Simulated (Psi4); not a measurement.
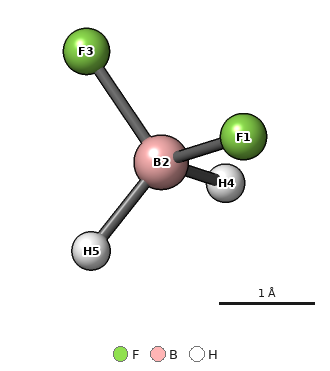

Fig. 1: The structure as given in the input (ball-and-stick view, seen at a tilt; atoms are numbered from 1 in the order of the input). Bond lengths as drawn: B–F 1.42 to 1.43 Å and B–H 1.22 to 1.23 Å.

## Property calculation of BH₂F₂ (charge −1)

- system: BH₂F₂, charge −1, SMILES F[BH2-]F
- method: B3LYP/cc-pwCVQZ, RKS (Psi4 1.11)

The geometry comes from this level: GFN2-xTB.

### Input file (calc.dat)
```
memory 1.6 GB

molecule m {
  -1 1
  F     -2.22415096     1.18013396     0.72410526
  B      0.06336252     0.02696639    -0.10599474
  F      0.77021457    -1.79019425     1.75115251
  H     -0.32493841    -1.05841671    -2.11450905
  H      1.71551227     1.64151060    -0.25475398
  units au
  symmetry c1
}

set {
  puream               true
  scf_type             df
  dft_radial_points    99
  dft_spherical_points 590
}

e, wfn = energy("b3lyp/cc-pwCVQZ", return_wfn=True)
oeprop(wfn, "DIPOLE", "QUADRUPOLE", "MULLIKEN_CHARGES", "LOWDIN_CHARGES")
print_variables()
```

Run on 1 thread of Intel Xeon (Granite Rapids), 16 GiB of memory available, shared host.

Command:
```bash
psi4 calc.dat calc.out -n 1
```

### The program's output
```
Psi4 1.11 release

   => Loading Basis Set <=

    Name: CC-PWCVQZ
    Role: ORBITAL
    Keyword: BASIS

         ---------------------------------------------------------
                                   SCF
                              RKS Reference
                        1 Threads,   1525 MiB Core
         ---------------------------------------------------------

  ==> Geometry <==

    Molecular point group: c1
    Full point group: C1

    Geometry (in Bohr), charge = -1, multiplicity = 1:

       Center              X                  Y                   Z               Mass
    ------------   -----------------  -----------------  -----------------  -----------------
         F           -1.723904861895     1.389958809934    -0.127907930184    18.998403162730
         B            0.563608618105     0.236791239934    -0.958007930184    11.009305360000
         F            1.270460668105    -1.580369400066     0.899139319816    18.998403162730
         H            0.175307688105    -0.848591860066    -2.966522240184     1.007825032230
         H            2.215758368105     1.851335449934    -1.106767170184     1.007825032230

  Running in c1 symmetry.

  Rotational constants: A =      1.45309  B =      0.32276  C =      0.28274 [cm^-1]
  Rotational constants: A =  43562.44227  B =   9676.05528  C =   8476.28061 [MHz]
  Nuclear repulsion =   65.473347093545797

  Charge       = -1
  Multiplicity = 1
  Electrons    = 26
  Nalpha       = 13
  Nbeta        = 13

  ==> Algorithm <==

  SCF Algorithm Type is DF.
  DIIS enabled.
  MOM disabled.
  Fractional occupation disabled.
  Guess Type is SAD.
  Energy threshold   = 1.00e-06
  Density threshold  = 1.00e-06
  Integral threshold = 1.00e-12

  ==> Primary Basis <==

  Basis Set: CC-PWCVQZ
    Blend: CC-PWCVQZ
    Number of shells: 92
    Number of basis functions: 312
    Number of Cartesian functions: 382
    Spherical Harmonics?: true
    Max angular momentum: 4

  ==> DFT Potential <==

   => LibXC <=

    Version 7.1.2

   => Composite Functional: B3LYP <=

    B3LYP Hyb-GGA Exchange-Correlation Functional

    Deriv               =              1
    GGA                 =           TRUE
    Meta                =          FALSE

    Exchange Hybrid     =           TRUE
    MP2 Hybrid          =          FALSE

   => Exchange Functionals <=

    0.0800   Slater exchange
    0.7200         Becke 88

   => Exact (HF) Exchange <=

    0.2000               HF

   => Correlation Functionals <=

    0.1900   Vosko, Wilk & Nusair (VWN5_RPA)
    0.8100   Lee, Yang & Parr

   => LibXC Density Thresholds  <==

    XC_HYB_GGA_XC_B3LYP:  1.00E-15

   => Molecular Quadrature <=

    Radial Scheme          =       TREUTLER
    Pruning Scheme         =           NONE
    Nuclear Scheme         =       TREUTLER

    Blocking Scheme        =         OCTREE
    BS radius alpha        =              1
    Pruning alpha          =              1
    Radial Points          =             99
    Spherical Points       =            590
    Total Points           =         282684
    Total Blocks           =           2123
    Max Points             =            256
    Max Functions          =            268
    Weights Tolerance      =       1.00E-15

   => Loading Basis Set <=

    Name: (CC-PWCVQZ AUX)
    Role: JKFIT
    Keyword: DF_BASIS_SCF

  ==> Integral Setup <==

  DFHelper Memory: AOs need 0.303 GiB; user supplied 0.303 GiB.
  SCF_SUBTYPE=INCORE selected. In-core MEM_DF algorithm will be used.
  Using in-core AOs.

  ==> MemDFJK: Density-Fitted J/K Matrices <==

    J tasked:                   Yes
    K tasked:                   Yes
    wK tasked:                   No
    Memory [MiB]:               309
    Algorithm:                 Core
    Schwarz Cutoff:           1E-12
    Mask sparsity (%):       9.1675
    Fitting Condition:        1E-10

   => Auxiliary Basis Set <=

  Basis Set: (CC-PWCVQZ AUX)
    Blend: CC-PVQZ-JKFIT
    Number of shells: 110
    Number of basis functions: 420
    Number of Cartesian functions: 558
    Spherical Harmonics?: true
    Max angular momentum: 5

  Cached 50.0% of DFT collocation blocks in 0.776 [GiB].

  Minimum eigenvalue in the overlap matrix is 1.2274146334E-04.
  Reciprocal condition number of the overlap matrix is 1.7500709062E-05.
    Using symmetric orthogonalization.

  ==> Pre-Iterations <==

  SCF Guess: Superposition of Atomic Densities via on-the-fly atomic UHF (no occupation information).

   -------------------------
    Irrep   Nso     Nmo
   -------------------------
     A        312     312
   -------------------------
    Total     312     312
   -------------------------

  ==> Iterations <==

                           Total Energy        Delta E     RMS |[F,P]|

   @DF-RKS iter SAD:  -225.23273589686713   -2.25233e+02   0.00000e+00
   @DF-RKS iter   1:  -225.80610673034164   -5.73371e-01   2.16157e-03 ADIIS/DIIS
   @DF-RKS iter   2:  -225.68300973933387    1.23097e-01   3.15840e-03 ADIIS/DIIS
   @DF-RKS iter   3:  -225.99203724557159   -3.09028e-01   3.77921e-04 ADIIS/DIIS
   @DF-RKS iter   4:  -225.99756602425470   -5.52878e-03   5.93381e-05 DIIS
   @DF-RKS iter   5:  -225.99769454009797   -1.28516e-04   1.07792e-05 DIIS
   @DF-RKS iter   6:  -225.99769838312662   -3.84303e-06   1.55578e-06 DIIS
   @DF-RKS iter   7:  -225.99769846934444   -8.62178e-08   2.10075e-07 DIIS
  Energy and wave function converged.

  ==> Post-Iterations <==

   Electrons on quadrature grid:
      Ntotal   =   25.9999983920 ; deviation = -1.608e-06

    Orbital Energies [Eh]
    ---------------------

    Doubly Occupied:

       1A    -24.400116     2A    -24.400065     3A     -6.536113
       4A     -0.931959     5A     -0.903647     6A     -0.308456
       7A     -0.232915     8A     -0.219003     9A     -0.217347
      10A     -0.156067    11A     -0.138750    12A     -0.121686
      13A     -0.044357

    Virtual:

      14A      0.258702    15A      0.263439    16A      0.279353
      17A      0.285129    18A      0.333518    19A      0.369551
      20A      0.469546    21A      0.473938    22A      0.530484
      23A      0.538720    24A      0.550796    25A      0.598211
      26A      0.617104    27A      0.653305    28A      0.704275
      29A      0.735255    30A      0.801317    31A      0.828144
      32A      0.834768    33A      0.862043    34A      0.891916
      35A      0.896226    36A      0.944964    37A      0.974065
      38A      0.994315    39A      1.085683    40A      1.095721
      41A      1.121727    42A      1.168969    43A      1.211703
      44A      1.291540    45A      1.340178    46A      1.358554
      47A      1.372688    48A      1.454465    49A      1.458227
      50A      1.469141    51A      1.473309    52A      1.518985
      53A      1.603540    54A      1.608886    55A      1.755310
      56A      1.819148    57A      1.871056    58A      1.889557
      59A      1.908494    60A      1.909720    61A      1.944506
      62A      1.991397    63A      2.017860    64A      2.096142
      65A      2.201431    66A      2.248474    67A      2.286890
      68A      2.349698    69A      2.360434    70A      2.536888
      71A      2.584064    72A      2.633261    73A      2.645733
      74A      2.692709    75A      2.732951    76A      2.774103
      77A      2.777307    78A      2.784152    79A      2.786482
      80A      2.822786    81A      3.021645    82A      3.070174
      83A      3.133842    84A      3.152216    85A      3.190652
      86A      3.195348    87A      3.372530    88A      3.386335
      89A      3.422347    90A      3.476057    91A      3.503812
      92A      3.705535    93A      3.722070    94A      3.772342
      95A      3.827027    96A      3.835812    97A      3.860846
      98A      3.894402    99A      3.915684   100A      3.927715
     101A      4.168061   102A      4.206943   103A      4.246189
     104A      4.249298   105A      4.256296   106A      4.369536
     107A      4.413441   108A      4.432496   109A      4.461764
     110A      4.476463   111A      4.502572   112A      4.502912
     113A      4.547797   114A      4.597201   115A      4.597316
     116A      4.615071   117A      4.694856   118A      4.699463
     119A      4.907721   120A      4.909752   121A      4.989733
     122A      4.991367   123A      5.252760   124A      5.257544
     125A      5.286219   126A      5.288785   127A      5.350278
     128A      5.386145   129A      5.450668   130A      5.548862
     131A      5.599339   132A      5.744188   133A      5.753289
     134A      5.767499   135A      5.771155   136A      6.036435
     137A      6.168773   138A      6.193139   139A      6.202304
     140A      6.261993   141A      6.272259   142A      6.362063
     143A      6.461917   144A      6.499700   145A      6.552226
     146A      6.739346   147A      6.856956   148A      7.182391
     149A      7.182618   150A      7.295738   151A      7.344398
     152A      7.448502   153A      7.473455   154A      7.531349
     155A      7.573815   156A      7.579909   157A      7.715427
     158A      7.958133   159A      8.142133   160A      8.350298
     161A      8.429282   162A      8.452863   163A      8.559848
     164A      8.608091   165A      8.790037   166A      8.797205
     167A      8.861963   168A      9.075945   169A      9.081140
     170A      9.211364   171A      9.338817   172A      9.464010
     173A      9.581569   174A     10.335849   175A     10.664211
     176A     10.755160   177A     11.090588   178A     11.205754
     179A     11.212400   180A     11.228433   181A     11.261587
     182A     11.457722   183A     11.654016   184A     11.654131
     185A     11.655928   186A     11.660650   187A     11.668660
     188A     11.684134   189A     11.694583   190A     11.716740
     191A     11.788608   192A     11.839097   193A     11.839974
     194A     11.920781   195A     11.986545   196A     11.993360
     197A     12.031231   198A     12.047328   199A     12.070256
     200A     12.158444   201A     12.198341   202A     12.658489
     203A     13.030398   204A     13.030469   205A     13.835591
     206A     14.257357   207A     14.485281   208A     14.802199
     209A     14.826164   210A     14.842392   211A     14.883588
     212A     14.982507   213A     15.047838   214A     15.102375
     215A     15.120808   216A     15.157405   217A     15.219035
     218A     15.346575   219A     15.399787   220A     15.757328
     221A     15.776363   222A     15.902452   223A     15.919090
     224A     15.953462   225A     15.972313   226A     16.019806
     227A     16.039520   228A     16.083443   229A     16.223398
     230A     16.227138   231A     16.331273   232A     16.356354
     233A     16.455629   234A     16.807126   235A     16.825234
     236A     16.878164   237A     16.958612   238A     17.058710
     239A     18.508922   240A     19.051591   241A     20.991259
     242A     32.975296   243A     33.061030   244A     33.152869
     245A     35.157531   246A     35.208842   247A     35.209392
     248A     35.250223   249A     36.006703   250A     36.113847
     251A     50.526059   252A     50.549152   253A     50.564028
     254A     50.595917   255A     50.752185   256A     50.767563
     257A     50.773589   258A     50.784014   259A     50.988399
     260A     51.091418   261A     54.907878   262A     54.924227
     263A     55.449728   264A     55.522025   265A     55.532247
     266A     62.969057   267A     63.320500   268A     64.060214
     269A     64.374189   270A     64.383953   271A     64.386819
     272A     64.394764   273A     64.447144   274A     64.479260
     275A     64.485593   276A     64.514993   277A     64.628404
     278A     64.632423   279A     64.637294   280A     64.641658
     281A     64.709184   282A     64.813063   283A    111.284423
     284A    111.350191   285A    111.416624   286A    112.386161
     287A    112.420422   288A    112.421690   289A    112.448903
     290A    113.044444   291A    113.119572   292A    177.366560
     293A    177.381305   294A    177.390285   295A    177.411108
     296A    177.506240   297A    177.519665   298A    177.522289
     299A    177.534238   300A    177.666348   301A    177.718501
     302A    205.108542   303A    205.207047   304A    266.724558
     305A    365.405746   306A    365.430424   307A    365.432412
     308A    365.451369   309A    365.910751   310A    365.976684
     311A    837.276193   312A    837.405669

    Final Occupation by Irrep:
              A
    DOCC [    13 ]
    NA   [    13 ]
    NB   [    13 ]

  @DF-RKS Final Energy:  -225.99769846934444

   => Energetics <=

    Nuclear Repulsion Energy =             65.4733470935457973
    One-Electron Energy =                -450.6000179586732202
    Two-Electron Energy =                 180.1966102911308099
    DFT Exchange-Correlation Energy =     -21.0676378953478185
    Empirical Dispersion Energy =           0.0000000000000000
    VV10 Nonlocal Energy =                  0.0000000000000000
    Total Energy =                       -225.9976984693444422

Computation Completed

Properties will be evaluated at   0.000000,   0.000000,   0.000000 [a0]

Properties computed using the SCF density matrix

 Multipole Moments:

 ------------------------------------------------------------------------------------
     Multipole            Electronic (a.u.)      Nuclear  (a.u.)        Total (a.u.)
 ------------------------------------------------------------------------------------

 L = 1.  Multiply by 2.5417464519 to convert [e a0] to [Debye]
 Dipole X            :         -1.4034362            1.1281114           -0.2753248
 Dipole Y            :         -0.5878768            0.4730045           -0.1148723
 Dipole Z            :          2.3937609           -1.9222466            0.4715144
 Magnitude           :                                                    0.5579652

 ------------------------------------------------------------------------------------

	total time  =         16 seconds =       0.27 minutes

Properties will be evaluated at   0.000000,   0.000000,   0.000000 [a0]
OEProp: No title given, name of density matrix used for the following properties is 'SCF density'

 Multipole Moments:

 ------------------------------------------------------------------------------------
     Multipole            Electronic (a.u.)      Nuclear  (a.u.)        Total (a.u.)
 ------------------------------------------------------------------------------------

 L = 1.  Multiply by 2.5417464519 to convert [e a0] to [Debye]
 Dipole X            :         -1.4034362            1.1281114           -0.2753248
 Dipole Y            :         -0.5878768            0.4730045           -0.1148723
 Dipole Z            :          2.3937609           -1.9222466            0.4715144
 Magnitude           :                                                    0.5579652

 L = 2.  Multiply by 1.3450342976 to convert [e a0^2] to [Debye ang]
 Quadrupole XX       :        -65.5540716           47.8018558          -17.7522157
 Quadrupole XY       :         35.9602314          -35.0149500            0.9452814
 Quadrupole XZ       :         -6.4702026            6.5933098            0.1231072
 Quadrupole YY       :        -61.7914647           44.2938780          -17.4975867
 Quadrupole YZ       :         15.6251272          -15.0547013            0.5704259
 Quadrupole ZZ       :        -39.3947289           22.0373913          -17.3573375
 Traceless XX        :         -9.9739832            9.7574808           -0.2165024
 Traceless YY        :         -6.2113763            6.2495029            0.0381266
 Traceless ZZ        :         16.1853595          -16.0069837            0.1783758

 ------------------------------------------------------------------------------------
  Mulliken Charges: (a.u.)
   Center  Symbol    Alpha    Beta     Spin     Total
       1     F     4.73753  4.73753  0.00000 -0.47506
       2     B     2.13928  2.13928  0.00000  0.72145
       3     F     4.73751  4.73751  0.00000 -0.47502
       4     H     0.69312  0.69312  0.00000 -0.38623
       5     H     0.69257  0.69257  0.00000 -0.38514

   Total alpha = 13.00000, Total beta = 13.00000, Total charge = -1.00000

  Lowdin Charges: (a.u.)
   Center  Symbol    Alpha    Beta     Spin     Total
       1     F     4.28360  4.28360  0.00000  0.43280
       2     B     3.28369  3.28369  0.00000 -1.56737
       3     F     4.28353  4.28353  0.00000  0.43294
       4     H     0.57459  0.57459  0.00000 -0.14918
       5     H     0.57459  0.57459  0.00000 -0.14918

  Total alpha = 13.00000, Total beta = 13.00000, Total charge = -1.00000

  Variable Map:
  ----------------------------------------------------------------------------
  "CURRENT ENERGY"              =>    -225.997698469344
  "CURRENT REFERENCE ENERGY"    =>    -225.997698469344
  "DD SOLVATION ENERGY"         =>       0.000000000000
  "DFT FUNCTIONAL TOTAL ENERGY" =>    -225.997698469344
  "DFT TOTAL ENERGY"            =>    -225.997698469344
  "DFT VV10 ENERGY"             =>       0.000000000000
  "DFT XC ENERGY"               =>     -21.067637895348
  "GRID ELECTRONS ALPHA"        =>      12.999999196000
  "GRID ELECTRONS BETA"         =>      12.999999196000
  "GRID ELECTRONS TOTAL"        =>      25.999998392000
  "NUCLEAR REPULSION ENERGY"    =>      65.473347093546
  "ONE-ELECTRON ENERGY"         =>    -450.600017958673
  "PCM POLARIZATION ENERGY"     =>       0.000000000000
  "PE ENERGY"                   =>       0.000000000000
  "SCF ITERATION ENERGY"        =>    -225.997698469344
  "SCF ITERATIONS"              =>       7.000000000000
  "SCF TOTAL ENERGY"            =>    -225.997698469344
  "TWO-ELECTRON ENERGY"         =>     180.196610291131
  "XC GRID RADIAL POINTS"       =>      99.000000000000
  "XC GRID SPHERICAL POINTS"    =>     590.000000000000
  "XC GRID TOTAL POINTS"        =>  282684.000000000000

  Array Variable Map:
  ----------------------------------------------------------------------------
  "CURRENT DIPOLE"              =>      -0.275324751548 ... 0.471514379038 1 by 3
  "DIPOLE"                      =>      -0.275324751548 ... 0.471514379038 1 by 3
  "QUADRUPOLE"                  =>     -17.752215709829 ... -17.357337521440 1 by 6
  "SCF DIPOLE"                  =>      -0.275324751548 ... 0.471514379038 1 by 3
  "SCF TOTAL ENERGIES"          =>    -225.232735896867 ... -225.997698469344 1 by 8

    Psi4 run time: 0:00:16.15
```

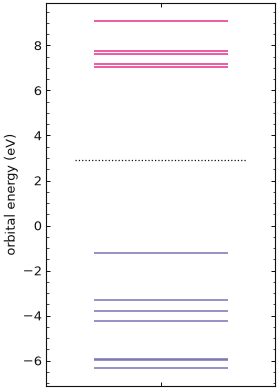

Fig. 2: Orbital energies near the frontier; the dotted line parts filled from empty levels, and levels within 0.02 eV of each other stand side by side. Highest filled −1.21 eV, lowest empty 7.04 eV, 8.25 eV apart.

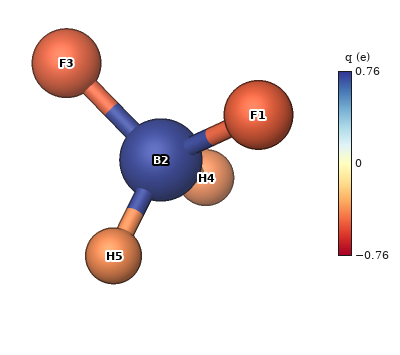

Fig. 3: Mulliken charges, as the colour of each atom (ball-and-stick view, seen at a tilt; atoms are numbered from 1 in the order of the input). By element: F −0.48, B +0.72 and H −0.39 e.

### Key numbers

| quantity | value |
| --- | --- |
| outcome | converged |
| total energy | −225.997698 hartree |
| basis functions | 312 |
| HOMO | −1.21 eV |
| LUMO | 7.04 eV |
| wall time | 17 s |
| peak memory | 1.3 GiB |
